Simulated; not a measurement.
C₉H₇NO₂RuS (Ru(C5H4Me)(CO)2(SCN))

Input file:

```
crystal:
  periodic: [false, false, false]
  atoms:
    - {symbol: Ru, position_ang: [0.494727, 0.603150, -0.756468]}
    - {symbol: C, position_ang: [-0.731661, -0.245782, 1.043927]}
    - {symbol: C, position_ang: [-1.847122, -1.231649, 0.996054]}
    - {symbol: C, position_ang: [0.661521, -0.555825, 1.181549]}
    - {symbol: C, position_ang: [1.391577, 0.681548, 1.268687]}
    - {symbol: C, position_ang: [0.456006, 1.752038, 1.142262]}
    - {symbol: C, position_ang: [-0.855977, 1.176768, 0.989939]}
    - {symbol: H, position_ang: [-2.671309, -0.874520, 0.363460]}
    - {symbol: H, position_ang: [-2.236805, -1.380641, 2.017337]}
    - {symbol: H, position_ang: [-1.503681, -2.203911, 0.616400]}
    - {symbol: H, position_ang: [1.078069, -1.562371, 1.240875]}
    - {symbol: H, position_ang: [2.467062, 0.783942, 1.417368]}
    - {symbol: H, position_ang: [0.690876, 2.816186, 1.181587]}
    - {symbol: H, position_ang: [-1.792330, 1.726861, 0.891500]}
    - {symbol: C, position_ang: [2.048791, 0.089377, -1.642573]}
    - {symbol: O, position_ang: [3.032162, -0.227314, -2.150545]}
    - {symbol: C, position_ang: [0.274181, 2.064573, -1.892356]}
    - {symbol: O, position_ang: [0.140836, 3.004861, -2.546199]}
    - {symbol: S, position_ang: [-0.813252, -0.776153, -2.259344]}
    - {symbol: C, position_ang: [-0.303080, -2.288665, -1.741526]}
    - {symbol: N, position_ang: [0.019409, -3.352492, -1.361934]}
basis:
  gaussian: {orbitals: def2-TZVP, initial_orbitals: start.molden}
hamiltonian: {xc: pbe0, dispersion: d4}
scf: {omitted_lower_state_checks: [starts]}
output: {orbitals: {seedname: orbitals}}
```

Launched as:

```sh
dft run in.yaml --threads 4 --pin off --events-out ev --progress --plain --max-ram 6963MiB
```

Geometry: r2SCAN-D4/def2-SVP; core potentials replace the inner electrons of Ru.

Level of theory: RKS PBE0-D4/def2-TZVP.

Q: Predict the electron density and electron localisation function between the atoms.

A: C–C (1.43 Å): ρ at the midpoint is about 2 e/Å³; the ELF peaks at about 0.95 between the atoms (a covalent bond).

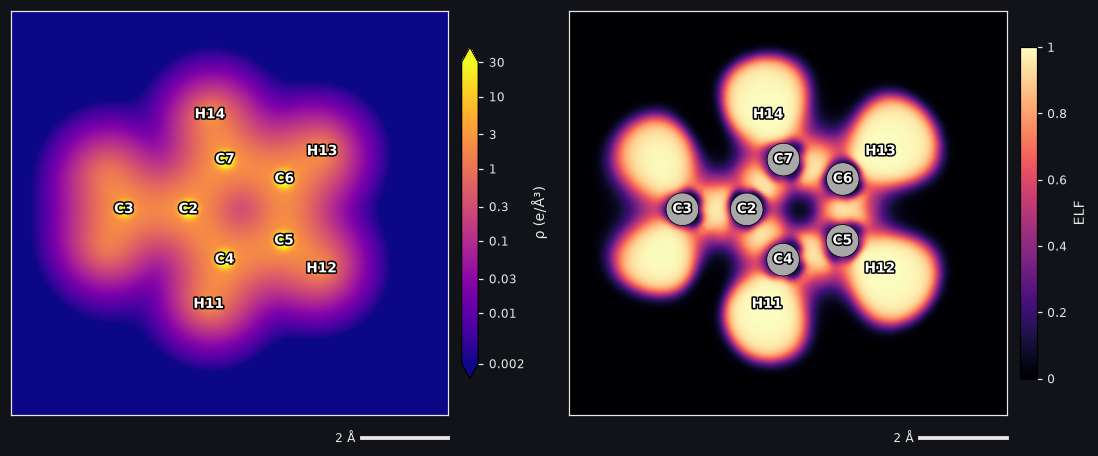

Computed electron density and electron localisation function on the plane of atoms C4, C5 and H12, in this order. Grey discs cover the atomic cores in the ELF map. 

The PBE0-D4/def2-TZVP single point behind this (21 atoms in its input) took 55 s of wall time on 4 threads of Arm Neoverse V1. The host was shared, so the time is rough. The program was a development build.
